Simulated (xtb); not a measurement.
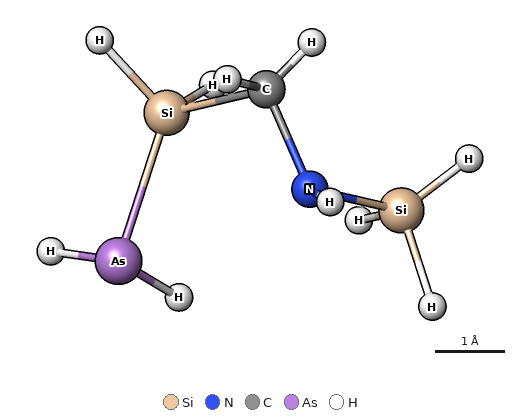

Figure 1. The structure as given in the input (ball-and-stick view, seen at a tilt).

## Run report: CH10AsNSi2, geometry relaxation (part 1 of 4)

- system: CH10AsNSi2
- method: GFN2-xTB (xtb 6.7.1)

## Input file (coord)
```
$coord
     -1.632931241550     -3.600551877033     -0.029819878247  si
      1.237033618441     -1.945491942563      0.737579003703  n
      2.163509645562     -0.271421363280     -1.607079788165  c
      0.660156924377      2.948407391425     -0.966916166187  si
     -0.076836264227      3.410766682337      3.244659755982  as
     -3.853529513337     -1.616906364014     -0.285462028386  h
     -1.995683068434     -5.106606906576      2.449935434271  h
     -1.736922870189     -5.066620301779     -1.858488951786  h
      2.419983275196     -3.080782706455      1.399550065159  h
      4.269722795024      0.099626361290     -1.013894757645  h
      2.136713329114     -1.174937217986     -3.164251909380  h
     -1.813381189191      2.809607007571     -2.804410260728  h
      2.271035062053      4.802134233377     -2.192441352530  h
     -2.571596002174      2.369319717795      3.176648512757  h
     -1.234463590912      5.854787273838      2.900691806778  h
$end
```

## File input.inp
```
$opt
   hessian=old
$end
```

Run on 1 thread of Intel Xeon @ 2.50GHz (Skylake/Cascade Lake), 189 GiB of memory available, shared host.

Run as:
```bash
xtb coord -o normal --gfn2 -I input.inp | tee coord.out
```

## The program's output
```
* xtb version 6.7.1
   ID    Z sym.   atoms
    1   14 si     1, 4
    2    7 n      2
    3    6 c      3
    4   33 as     5
    5    1 h      6-15

           -------------------------------------------------
          |                Calculation Setup                |
           -------------------------------------------------

          program call               : xtb coord -o normal --gfn2 -I input.inp
          coordinate file            : coord
          omp threads                :                     1

           -------------------------------------------------
          |                 G F N 2 - x T B                 |
           -------------------------------------------------

      * Hamiltonian:
        H0-scaling (s, p, d)           1.850000    2.230000    2.230000
        zeta-weighting                 0.500000
      * Dispersion:
        s8                             2.700000
        a1                             0.520000
        a2                             5.000000
        s9                             5.000000
      * Repulsion:
        kExp                           1.500000    1.000000
        rExp                           1.000000
      * Coulomb:
        alpha                          2.000000
        third order                    shell-resolved
        anisotropic                    true
        a3                             3.000000
        a5                             4.000000
        cn-shift                       1.200000
        cn-exp                         4.000000
        max-rad                        5.000000

          ...................................................
          :                      SETUP                      :
          :.................................................:
          :  # basis functions                  48          :
          :  # atomic orbitals                  45          :
          :  # shells                           23          :
          :  # electrons                        32          :
          :  max. iterations                   250          :
          :  Hamiltonian                  GFN2-xTB          :
          :  restarted?                      false          :
          :  GBSA solvation                  false          :
          :  PC potential                    false          :
          :  electronic temp.          300.0000000     K    :
          :  accuracy                    1.0000000          :
          :  -> integral cutoff          0.2500000E+02      :
          :  -> integral neglect         0.1000000E-07      :
          :  -> SCF convergence          0.1000000E-05 Eh   :
          :  -> wf. convergence          0.1000000E-03 e    :
          :  Broyden damping             0.4000000          :
          :  net charge                          0          :
          :  unpaired electrons                  0          :
          ...................................................

 iter      E             dE          RMSdq      gap      omega  full diag
   1    -15.9398048 -0.159398E+02  0.800E+00    4.13       0.0  T
   2    -16.0956550 -0.155850E+00  0.492E+00    4.17       1.0  T
   3    -16.1278048 -0.321498E-01  0.292E+00    4.66       1.0  T
   4    -16.1295465 -0.174172E-02  0.141E+00    4.74       1.0  T
   5    -16.1303996 -0.853096E-03  0.678E-01    4.79       1.0  T
   6    -16.1307786 -0.379036E-03  0.244E-01    4.77       1.0  T
   7    -16.1308132 -0.346165E-04  0.143E-01    4.76       1.0  T
   8    -16.1308356 -0.223765E-04  0.649E-02    4.77       1.0  T
   9    -16.1308404 -0.475103E-05  0.218E-02    4.76       1.2  T
  10    -16.1308411 -0.757264E-06  0.119E-02    4.76       2.2  T
  11    -16.1308412 -0.969906E-07  0.428E-03    4.76       6.0  T
  12    -16.1308412 -0.103979E-07  0.174E-03    4.76      14.9  T
  13    -16.1308412 -0.128968E-08  0.589E-04    4.76      43.8  T
  14    -16.1308412 -0.590479E-09  0.177E-04    4.76     145.7  T

   *** convergence criteria satisfied after 14 iterations ***

         #    Occupation            Energy/Eh            Energy/eV
      -------------------------------------------------------------
         1        2.0000           -0.7247317             -19.7210
       ...           ...                  ...                  ...
        10        2.0000           -0.4232057             -11.5160
        11        2.0000           -0.4209612             -11.4549
        12        2.0000           -0.4149366             -11.2910
        13        2.0000           -0.4117263             -11.2036
        14        2.0000           -0.4013205             -10.9205
        15        2.0000           -0.3720155             -10.1231
        16        2.0000           -0.3696095             -10.0576 (HOMO)
        17                         -0.1946318              -5.2962 (LUMO)
        18                         -0.1931202              -5.2551
        19                         -0.1793014              -4.8790
        20                         -0.1770251              -4.8171
        21                         -0.1619646              -4.4073
       ...                                ...                  ...
        45                          1.5932155              43.3536
      -------------------------------------------------------------
                  HL-Gap            0.1749776 Eh            4.7614 eV
             Fermi-level           -0.2821207 Eh           -7.6769 eV

 SCC (total)                   0 d,  0 h,  0 min,  0.026 sec
 SCC setup                      ...        0 min,  0.000 sec (  0.654%)
 Dispersion                     ...        0 min,  0.000 sec (  0.479%)
 classical contributions        ...        0 min,  0.000 sec (  0.167%)
 integral evaluation            ...        0 min,  0.004 sec ( 13.661%)
 iterations                     ...        0 min,  0.014 sec ( 53.940%)
 molecular gradient             ...        0 min,  0.008 sec ( 30.041%)
 printout                       ...        0 min,  0.000 sec (  0.969%)

         :::::::::::::::::::::::::::::::::::::::::::::::::::::
         ::                     SUMMARY                     ::
         :::::::::::::::::::::::::::::::::::::::::::::::::::::
         :: total energy             -15.914808444157 Eh    ::
         :: gradient norm              0.414594001952 Eh/a0 ::
         :: HOMO-LUMO gap              4.761384101903 eV    ::
         ::.................................................::
         :: SCC energy               -16.130800343356 Eh    ::
         :: -> isotropic ES            0.036456204128 Eh    ::
         :: -> anisotropic ES          0.004569120559 Eh    ::
         :: -> anisotropic XC          0.005572997505 Eh    ::
         :: -> dispersion             -0.012945029105 Eh    ::
         :: repulsion energy           0.215991899199 Eh    ::
         :: add. restraining           0.000000000000 Eh    ::
         :: total charge               0.000000000000 e     ::
         :::::::::::::::::::::::::::::::::::::::::::::::::::::

      -----------------------------------------------------------
     |                   =====================                   |
     |                        A N C O P T                        |
     |                   =====================                   |
     |               Approximate Normal Coordinate               |
     |                Rational Function Optimizer                |
      -----------------------------------------------------------
      -----------------------------------------------------------
     |                   =====================                   |
     |                        A N C O P T                        |
     |                   =====================                   |
     |               Approximate Normal Coordinate               |
     |                Rational Function Optimizer                |
      -----------------------------------------------------------

          ...................................................
          :                      SETUP                      :
          :.................................................:
          :   optimization level            normal          :
          :   max. optcycles                   200          :
          :   ANC micro-cycles                  20          :
          :   degrees of freedom                39          :
          :.................................................:
          :   RF solver                   davidson          :
          :   write xtbopt.log                true          :
          :   linear?                        false          :
          :   energy convergence         0.5000000E-05 Eh   :
          :   grad. convergence          0.1000000E-02 Eh/α :
          :   maxmium RF displ.          1.0000000          :
          :   Hlow (freq-cutoff)         0.1000000E-01      :
          :   Hmax (freq-cutoff)         5.0000000          :
          :   S6 in model hess.         20.0000000          :
          ...................................................

generating ANC from exact Hessian ...
Using Lindh-Hessian (1995)
 Shifting diagonal of input Hessian by    1.0275481348940721E-002
 Lowest  eigenvalues of input Hessian
    0.010000    0.000000    0.000000    0.000000    0.000000    0.000000
    0.000000    0.010632    0.010804    0.011718    0.011798    0.012059
    0.012324    0.014151    0.016425    0.016839    0.019932    0.020512
 Highest eigenvalues
    0.643129    0.802821    0.948027    1.316002    1.445087    1.500829

........................................................................
.............................. CYCLE    1 ..............................
........................................................................

 iter      E             dE          RMSdq      gap      omega  full diag
   1    -16.1308412 -0.161308E+02  0.557E-05    4.76       0.0  T
   2    -16.1308412 -0.319744E-11  0.297E-05    4.76     868.6  T
   3    -16.1308412 -0.110845E-11  0.219E-05    4.76    1181.6  T
     SCC iter.                  ...        0 min,  0.004 sec
     gradient                   ...        0 min,  0.008 sec
 * total energy  :   -15.9148084 Eh     change       -0.1444604E-09 Eh
   gradient norm :     0.4145930 Eh/α   predicted     0.0000000E+00 (-100.00%)
   displ. norm   :     0.3392613 α      lambda       -0.1267688E+00
   maximum displ.:     0.1860936 α      in ANC's #39, #37, #27, ...

........................................................................
.............................. CYCLE    2 ..............................
........................................................................

 iter      E             dE          RMSdq      gap      omega  full diag
   1    -16.1329138 -0.161329E+02  0.896E-01    4.71       0.0  T
   2    -16.1333460 -0.432217E-03  0.589E-01    4.76       1.0  T
   3    -16.1333773 -0.313479E-04  0.285E-01    4.73       1.0  T
   4    -16.1334244 -0.470378E-04  0.114E-01    4.76       1.0  T
   5    -16.1334411 -0.167147E-04  0.789E-02    4.75       1.0  T
   6    -16.1334471 -0.602797E-05  0.245E-02    4.75       1.1  T
   7    -16.1334478 -0.667148E-06  0.117E-02    4.75       2.2  T
   8    -16.1334478 -0.289534E-07  0.267E-03    4.75       9.7  T
   9    -16.1334478 -0.284677E-08  0.225E-03    4.75      11.5  T
  10    -16.1334478 -0.504307E-08  0.106E-03    4.75      24.4  T
  11    -16.1334478 -0.999457E-09  0.347E-04    4.75      74.4  T
  12    -16.1334478 -0.130562E-09  0.733E-05    4.75     352.1  T
     SCC iter.                  ...        0 min,  0.012 sec
     gradient                   ...        0 min,  0.008 sec
 * total energy  :   -15.9872719 Eh     change       -0.7246341E-01 Eh
   gradient norm :     0.1012959 Eh/α   predicted    -0.7067980E-01 (  -2.46%)
   displ. norm   :     0.3092927 α      lambda       -0.1832255E-01
   maximum displ.:     0.1328902 α      in ANC's #16, #23, #15, ...

........................................................................
.............................. CYCLE    3 ..............................
........................................................................

 iter      E             dE          RMSdq      gap      omega  full diag
   1    -16.1492843 -0.161493E+02  0.717E-01    4.61       0.0  T
   2    -16.1494652 -0.180905E-03  0.508E-01    4.64       1.0  T
   3    -16.1494793 -0.140941E-04  0.180E-01    4.63       1.0  T
   4    -16.1494995 -0.201761E-04  0.753E-02    4.64       1.0  T
   5    -16.1495050 -0.553100E-05  0.244E-02    4.64       1.1  T
   6    -16.1495055 -0.501180E-06  0.105E-02    4.64       2.5  T
   7    -16.1495055  0.363825E-08  0.769E-03    4.64       3.4  T
   8    -16.1495056 -0.609708E-07  0.210E-03    4.64      12.3  T
   9    -16.1495056  0.351386E-08  0.197E-03    4.64      13.1  T
  10    -16.1495056 -0.450162E-08  0.639E-04    4.64      40.4  T
  11    -16.1495056 -0.232227E-09  0.202E-04    4.64     127.6  T
     SCC iter.                  ...        0 min,  0.013 sec
     gradient                   ...        0 min,  0.008 sec
 * total energy  :   -15.9977062 Eh     change       -0.1043438E-01 Eh
   gradient norm :     0.0267177 Eh/α   predicted    -0.1003767E-01 (  -3.80%)
   displ. norm   :     0.1714714 α      lambda       -0.1946656E-02
   maximum displ.:     0.0824126 α      in ANC's #9, #12, #17, ...

........................................................................
.............................. CYCLE    4 ..............................
........................................................................

 iter      E             dE          RMSdq      gap      omega  full diag
   1    -16.1474552 -0.161475E+02  0.402E-01    4.54       0.0  T
   2    -16.1474921 -0.368647E-04  0.312E-01    4.57       1.0  T
   3    -16.1474512  0.408477E-04  0.162E-01    4.55       1.0  T
   4    -16.1475118 -0.605749E-04  0.457E-02    4.56       1.0  T
   5    -16.1475120 -0.235465E-06  0.247E-02    4.56       1.0  T
   6    -16.1475123 -0.268853E-06  0.111E-02    4.56       2.3  T
   7    -16.1475123 -0.418370E-07  0.791E-03    4.56       3.3  T
   8    -16.1475124 -0.566115E-07  0.114E-03    4.56      22.6  T
   9    -16.1475124 -0.671978E-09  0.619E-04    4.56      41.7  T
  10    -16.1475124 -0.206022E-09  0.187E-04    4.56     138.3  T
     SCC iter.                  ...        0 min,  0.010 sec
     gradient                   ...        0 min,  0.008 sec
 * total energy  :   -15.9986454 Eh     change       -0.9391920E-03 Eh
   gradient norm :     0.0107337 Eh/α   predicted    -0.1001946E-02 (   6.68%)
   displ. norm   :     0.1353432 α      lambda       -0.6339748E-03
   maximum displ.:     0.0537654 α      in ANC's #8, #6, #5, ...
```

Run time: the xtb run behind this (15 atoms in its input) took 0.35 s of wall time on one thread of Intel Xeon at 2.5 GHz (Skylake/Cascade Lake). The machine was shared with other jobs, which can slow a run.
